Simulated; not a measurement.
The Np²⁴⁺ ion in the configuration [Xe] 4f14 5d1 (5d3/2: 1). Computed with the in-house radial solver: Dirac Kohn-Sham, BLYP, spin-unpolarised, spherical densities, finite nucleus.

Wanted: the radial probability densities P² (large components) of 5s and 4d5/2.

4d5/2: outer maximum at 0.326 bohr, ⟨r⟩ = 0.353 bohr, 1 node, eigenvalue −1303 eV; 5s: outer maximum at 0.607 bohr, ⟨r⟩ = 0.623 bohr, 4 nodes, eigenvalue −852.4 eV.

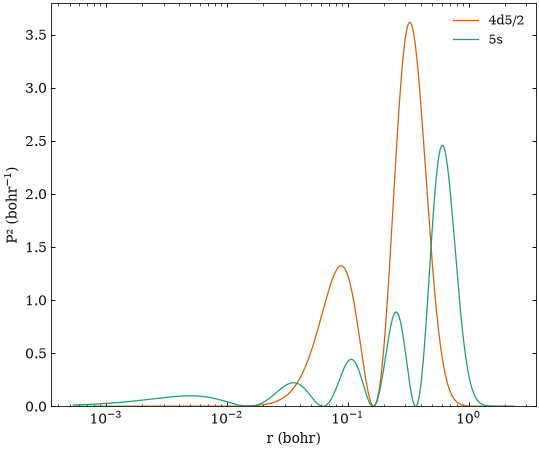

The run behind this took 0.16 s of wall time on one thread (processor not recorded).
